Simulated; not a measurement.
# Ionisation energy of five layers of 2H-MoTe₂

Five layers of 2H-MoTe₂ between vacuum on both sides (PBE-D3(BJ), 18 × 18 k-points in the plane). The curve is the electrostatic potential energy of an electron, averaged over planes parallel to the surface; zero is the valence edge.

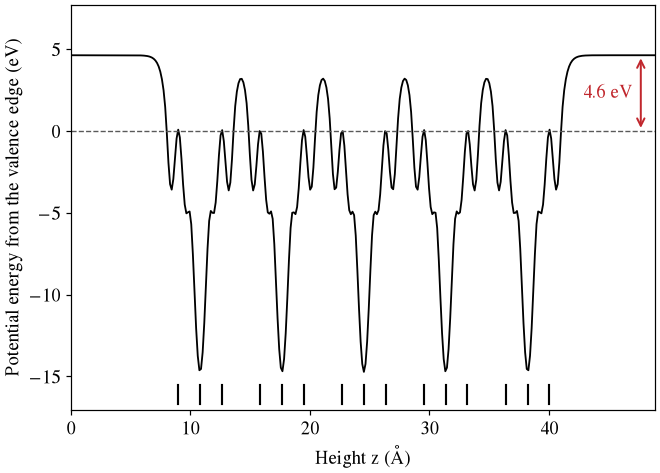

Away from the layers the potential is flat, and its height above the valence edge is the ionisation energy: 4.6 eV on both faces. The ticks at the foot mark the 15 atomic layers, 31.0 Å from the first to the last. Near the atoms the curve depends on how their cores are smoothed; only its flat parts count here. PBE puts the valence edge too high as a rule, so measured ionisation energies tend to be larger.

Unless a measurement is named, the values are calculated.

Cost of the run (SCF, bands and DOS, PBE-D3(BJ), Te2Mo, 15 atoms, k-mesh 18×18×1, cutoff 420 eV): 4.6 min of wall time on 4 threads of Arm Neoverse V1, shared host.
